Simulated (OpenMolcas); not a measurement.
# GeSiH4F2 (SMILES F[SiH](F)[GeH3]): a chain of runs, part 2 of 3

OpenMolcas 26.06. The steps go on from the part before.

## Step 5: An energy scan at SC-NEVPT2(2,2)/ANO-RCC-VDZP (DKH2, RICD fitting, pt2 variant SC-NEVPT2) (run 4)

step4.inp reads:

```
* F2GeH4Si NEVPT2
>>> COPY $CurrDir/step2.RasOrb $Project.RasOrb
>>> ForEach K in (1, 2, 3, 4, 5, 6, 7, 8, 9)

&GATEWAY
  Coord = $CurrDir/point$K.xyz
  Basis = ANO-RCC-VDZP
  Group = NoSym
  RICD

&SEWARD

&RASSCF
  FileOrb = $Project.RasOrb
  Spin = 1
  Nactel = 2 0 0
  Inactive = 33
  Ras2 = 2
  OrbListing = Nothing
  OrbAppear = Compact

&CASPT2
  SC-NEVPT2
  Frozen = 16
>>> EndDo
```

On the command line:

```sh
export MOLCAS_MEM=1860
pymolcas step4.inp > step4.log
```

Log:

```text
--- Start Module: gateway ---

                                              &GATEWAY

                       available to each process: 1.9 GB of memory, 1 thread

++    Symmetry information:
      ---------------------

                    Character Table for C1

                             E
                    a        1  x, y, xy, Rz, z, xz, Ry, yz, Rx, I
--

++    Basis set information:
      ----------------------

      Basis set label: F.ANO-RCC...3S2P1D.

      Electronic valence basis set:
      ------------------
      Associated Effective Charge   9.000000 au
      Associated Actual Charge      9.000000 au
      Nuclear Model: Point charge

      Shell  nPrim  nBasis  Cartesian Spherical Contaminant
         s      14       3        X
         p       9       2        X
         d       4       1                 X

      Basis set label: SI.ANO-RCC...4S3P1D.

      Electronic valence basis set:
      ------------------
      Associated Effective Charge  14.000000 au
      Associated Actual Charge     14.000000 au
      Nuclear Model: Point charge

      Shell  nPrim  nBasis  Cartesian Spherical Contaminant
         s      17       4        X
         p      12       3        X
         d       5       1                 X

      Basis set label: F.ANO-RCC...3S2P1D.

      Electronic valence basis set:
      ------------------
      Associated Effective Charge   9.000000 au
      Associated Actual Charge      9.000000 au
      Nuclear Model: Point charge

      Shell  nPrim  nBasis  Cartesian Spherical Contaminant
         s      14       3        X
         p       9       2        X
         d       4       1                 X

      Basis set label: GE.ANO-RCC...5S4P2D.

      Electronic valence basis set:
      ------------------
      Associated Effective Charge  32.000000 au
      Associated Actual Charge     32.000000 au
      Nuclear Model: Point charge

      Shell  nPrim  nBasis  Cartesian Spherical Contaminant
         s      20       5        X
         p      17       4        X
         d      11       2                 X

      Basis set label: H.ANO-RCC...2S1P.

      Electronic valence basis set:
      ------------------
      Associated Effective Charge   1.000000 au
      Associated Actual Charge      1.000000 au
      Nuclear Model: Point charge

      Shell  nPrim  nBasis  Cartesian Spherical Contaminant
         s       8       2        X
         p       4       1        X
--

++    Molecular structure info:
      -------------------------

                    ************************************************
                    **** Cartesian Coordinates / bohr, angstrom ****
                    ************************************************

     Center  Label                x              y              z                     x              y              z
        1      F1               2.580364      -2.467043       2.397705              1.365470      -1.305503       1.268811
        2      SI2              2.274418      -0.025517       0.665771              1.203570      -0.013503       0.352311
        3      F3               3.867835      -0.516468      -1.839250              2.046770      -0.273303      -0.973289
[... 4 lines of this table left out ...]
        8      H8              -2.346719       2.845922      -2.114583             -1.241830       1.505997      -1.118989

                    ***************************************
                    *    InterNuclear Distances / bohr    *
                    ***************************************

               1 F1            2 SI2           3 F3            4 GE4           5 H5            6 H6
    1 F1       0.000000
    2 SI2      3.009028        0.000000
    3 F3       4.838813        3.009176        0.000000
    4 GE4      6.184668        4.492330        6.184885        0.000000
    5 H5       4.463396        2.519005        4.463447        6.030566        0.000000
    6 H6       7.074168        6.109786        8.536265        2.902630        7.025211        0.000000
    7 H7       7.045342        6.134144        7.048617        2.899719        8.267802        4.732854
    8 H8       8.536070        6.109863        7.071220        2.902678        7.027811        4.720825

               7 H7            8 H8
    7 H7       0.000000
    8 H8       4.732819        0.000000

                    *******************************************
                    *    InterNuclear Distances / angstrom    *
                    *******************************************

               1 F1            2 SI2           3 F3            4 GE4           5 H5            6 H6
    1 F1       0.000000
    2 SI2      1.592309        0.000000
    3 F3       2.560590        1.592387        0.000000
    4 GE4      3.272785        2.377239        3.272900        0.000000
    5 H5       2.361927        1.333000        2.361954        3.191238        0.000000
    6 H6       3.743488        3.233160        4.517197        1.536006        3.717582        0.000000
    7 H7       3.728234        3.246049        3.729967        1.534465        4.375132        2.504519
    8 H8       4.517094        3.233200        3.741928        1.536031        3.718957        2.498153

               7 H7            8 H8
    7 H7       0.000000
    8 H8       2.504500        0.000000

[... 142 lines left out ...]
                                         RASSCF iterations: Energy and convergence statistics
[... 23 lines left out ...]
      conf/sym  11     Coeff  Weight
[... 24 lines left out ...]
      Final state energy(ies):
[... 102 lines left out ...]
      Spin density orbitals for root   1 are written to the SPDORB.1 file
[... 93 lines left out ...]
      Reference energy:       -2588.1452967024
[... 16 lines left out ...]
      Total energy:           -2588.8914701688
[... 311 lines left out ...]
      Convergence after 10 iterations
[... 16 lines left out ...]
      Natural orbitals and occupation numbers for root  1
[... 23 lines left out ...]
::    RASSCF root number  1 Total energy:  -2588.15612587
[... 111 lines left out ...]
 ###    WARNING: User changed nr of frozen orbitals.                         ###
[... 84 lines left out ...]
      Total energy:           -2588.9022526963
[... 15 lines left out ...]
      Reference weight:           0.84326
[... 317 lines left out ...]
      Note: transformation to natural orbitals
[... 12 lines left out ...]
      *                                                    Final results                                                     *
[... 20 lines left out ...]
      Von Neumann Entropy (Root   1) =  0.10232
[... 156 lines left out ...]
      Imaginary shift                            0.00
[... 40 lines left out ...]
      Reference weight:           0.84271
[... 27 lines left out ...]
::    SC-NEVPT2 Root  1     Total energy:  -2588.89719153
[... 306 lines left out ...]
      printout of CI-coefficients larger than  0.05 for root  1
[... 12 lines left out ...]
++    Final optimization conditions:
[... 46 lines left out ...]
      Dipole Moment (debye):
[... 145 lines left out ...]
 Compute H0 matrices for state    1
[... 29 lines left out ...]
  FINAL SC-NEVPT2 RESULT:
[... 236 lines left out ...]
      Nuclear repulsion energy =  352.49709906
[... 91 lines left out ...]
      energy=   -2588.096025
[... 15 lines left out ...]
      RASSCF energy for state  1                  -2588.09602493
[... 111 lines left out ...]
      Natural orbitals for root   1 are written to the RASORB.1 file
[... 92 lines left out ...]
  FINAL PC-NEVPT2 RESULT:
[... 15 lines left out ...]
      Reference energy:       -2588.0960249297
[... 303 lines left out ...]
                                         RASSCF iterations: Energy and convergence statistics
[... 23 lines left out ...]
      conf/sym  11     Coeff  Weight
[... 24 lines left out ...]
      Final state energy(ies):
[... 102 lines left out ...]
      Spin density orbitals for root   1 are written to the SPDORB.1 file
[... 93 lines left out ...]
      Reference energy:       -2588.0599789624
[... 16 lines left out ...]
      Total energy:           -2588.8054664650
[... 311 lines left out ...]
      Convergence after  9 iterations
[... 16 lines left out ...]
      Natural orbitals and occupation numbers for root  1
[... 23 lines left out ...]
::    RASSCF root number  1 Total energy:  -2588.03329274
[... 110 lines left out ...]
 ###    WARNING: User changed nr of frozen orbitals.                         ###
[... 84 lines left out ...]
      Total energy:           -2588.7780450388
[... 15 lines left out ...]
      Reference weight:           0.84006
[... 317 lines left out ...]
      Note: transformation to natural orbitals
[... 12 lines left out ...]
      *                                                    Final results                                                     *
[... 20 lines left out ...]
      Von Neumann Entropy (Root   1) =  0.92254
[... 155 lines left out ...]
      Imaginary shift                            0.00
[... 40 lines left out ...]
      Reference weight:           0.84003
[... 27 lines left out ...]
::    SC-NEVPT2 Root  1     Total energy:  -2588.76312121
[... 306 lines left out ...]
      printout of CI-coefficients larger than  0.05 for root  1
[... 12 lines left out ...]
++    Final optimization conditions:
[... 46 lines left out ...]
      Dipole Moment (debye):
[... 26 lines left out ...]
      Total       -0.5370   1.0797  -0.5370   0.1618  -0.0016  -0.0561  -0.0537  -0.0561
--

      Natural Bond Order analysis for root number:  1

++    Natural Bond Order analysis
      ---------------------------
      Based on LoProp computed density
      -------------------------------------------------------------------------------------
      Atom A       Atom B       Bond Order
      -------------------------------------------------------------------------------------
      NBO located      1.000 non-bonded electrons on atom F1
      NBO located      0.985 non-bonded electrons on atom F1
      NBO located      0.959 non-bonded electrons on atom SI2
      NBO located      1.000 non-bonded electrons on atom SI2
      NBO located      1.000 non-bonded electrons on atom SI2
      NBO located      0.996 non-bonded electrons on atom SI2
      NBO located      0.998 non-bonded electrons on atom SI2
      NBO located      0.998 non-bonded electrons on atom SI2
      NBO located      1.000 non-bonded electrons on atom F3
      NBO located      0.993 non-bonded electrons on atom F3
      NBO located      1.009 non-bonded electrons on atom GE4
      NBO located      1.003 non-bonded electrons on atom GE4
      NBO located      1.003 non-bonded electrons on atom GE4
      NBO located      1.001 non-bonded electrons on atom GE4
      NBO located      0.998 non-bonded electrons on atom GE4
      NBO located      0.998 non-bonded electrons on atom GE4
      NBO located      0.998 non-bonded electrons on atom GE4
      NBO located      1.000 non-bonded electrons on atom GE4
      NBO located      1.000 non-bonded electrons on atom GE4
      NBO located      1.000 non-bonded electrons on atom GE4
      NBO located      1.000 non-bonded electrons on atom GE4
      NBO located      1.000 non-bonded electrons on atom GE4
      NBO located      1.000 non-bonded electrons on atom GE4
      NBO located      1.000 non-bonded electrons on atom GE4
      The remaining   11.650 electrons are to be considered as diffuse
--

--

      Average orbitals are written to the RASORB file
      Natural orbitals for root   1 are written to the RASORB.1 file
      Spin density orbitals for root   1 are written to the SPDORB.1 file

--- Stop Module: rasscf /rc=_RC_ALL_IS_WELL_ ---
--- Module rasscf spent 3 seconds ---

--- Start Module: caspt2 ---

                                              &CASPT2

                       available to each process: 1.9 GB of memory, 1 thread

 ###############################################################################
 ###    WARNING: User changed nr of frozen orbitals.                         ###
 ###############################################################################

++    Wave function specifications:
      -----------------------------

      Number of closed shell electrons          34
      Number of electrons in active shells       2
      Max number of holes in RAS1 space          0
      Max number of electrons in RAS3 space      0
      Number of inactive orbitals               17
      Number of active orbitals                  2
      Number of secondary orbitals              58
      Spin quantum number                      0.0
      State symmetry                             1
      Number of CSFs                             3
      Number of CASSCF root(s) available         1
      NEVPT2 state passed to geometry opt.       1
      A file JOBMIX will be created
      This is a CASSCF or RASSCF reference function
--

++    Orbital specifications:
      -----------------------

      Symmetry species                           1
                                                 a
      Frozen orbitals                           16
      Inactive orbitals                         17
      Active orbitals                            2
      Secondary orbitals                        58
      Deleted orbitals                           0
      Number of basis functions                 93
--

++    NEVPT2 specifications:
      ----------------------

      Type of calculation                        SS-NEVPT2
      Internal contraction for energies          partially and strongly contracted
                                                 (PC-NEVPT2 and SC-NEVPT2)
      Denominator threshold for SC-NEVPT2        1.00E-09
      Fock operator                              state-specific
      0th-order Hamiltonian                      DYALL
      IPEA shift                                 0.00
      Real shift                                 0.00
      Imaginary shift                            0.00
      The input orbitals will be transformed to quasi-canonical
--

--------------------------------------------------------------------------------
 Estimated memory requirements:
  POLY3 :                   250070
  RHS:                      797282
  SIGMA :                   773566
  PRPCTL:                        0
 Available workspace:    232485612

++ NEVPT2 computation for group   1

********************************************************************************
 Multi-State initialization phase begins for group   1
--------------------------------------------------------------------------------
********************************************************************************
 Compute H0 matrices for state    1
--------------------------------------------------------------------------------
--------------------------------------------------------------------------------
 H0 matrices have been computed.

********************************************************************************
  NEVPT2 EQUATION SOLUTION
--------------------------------------------------------------------------------

  Total nr of NEVPT2 parameters:
   Before reduction:      650360
   After  reduction:      640449

 Variance of |WF0>:       3.9741945587
-----------------------------------------------------------------------------------------------------------------------------

  FINAL PC-NEVPT2 RESULT:

      Reference energy:       -2588.0153776659
      E2 (Non-variational):      -0.7432714087
      E2 (Variational):          -0.7432714087
      Total energy:           -2588.7586490746
      Residual norm:              0.0000000000
      Reference weight:           0.84013

      Contributions to the PC-NEVPT2 correlation energy
      Active & Virtual Only:         -0.0000480225
      One Inactive Excited:          -0.0214124049
      Two Inactive Excited:          -0.7218109813

  FINAL SC-NEVPT2 RESULT:

      Reference energy:       -2588.0153776659
      E2 (Non-variational):      -0.7432658898
      E2 (Variational):          -0.7432658898
      Total energy:           -2588.7586435557
      Residual norm:              0.0000000000
      Reference weight:           0.84014

      Contributions to the SC-NEVPT2 correlation energy
      Active & Virtual only:         -0.0000480440
      One Inactive Excited:          -0.0214070240
      Two Inactive Excited:          -0.7218108218

   (Skip denominator check etc. with SC-NEVPT2 wavefunction)

   (Skipping property calculation,
    use PROP keyword to activate)
--

  Total SC-NEVPT2 energies:
::    SC-NEVPT2 Root  1     Total energy:  -2588.75864356

  A NEW JOBIPH FILE NAMED 'JOBMIX' IS PREPARED.
********************************************************************************
--- Stop Module: caspt2 /rc=_RC_ALL_IS_WELL_ ---
--- Module caspt2 spent 1 second ---

>>> END FOREACH

.##################.
.# Happy landing! #.
.##################.

    Timing: Wall=97.50 User=85.94 System=10.62
```

Wall time 98 s (1 thread of AMD EPYC 7R43 (Zen 3), shared host); peak memory 0.25 GiB.

The scan, from its lowest point:

```csv
H5–Si2 (Å),energy (kJ/mol)
1.333,28.3
1.481,0.0
1.629,13.3
1.851,68.4
2.148,158.4
2.518,254.1
2.962,326.2
3.555,365.3
4.443,377.0
```

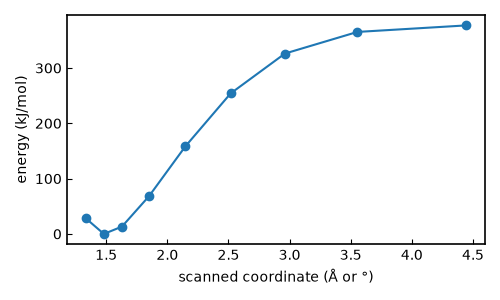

Energy along the scan.

[end of part 2 of 3]
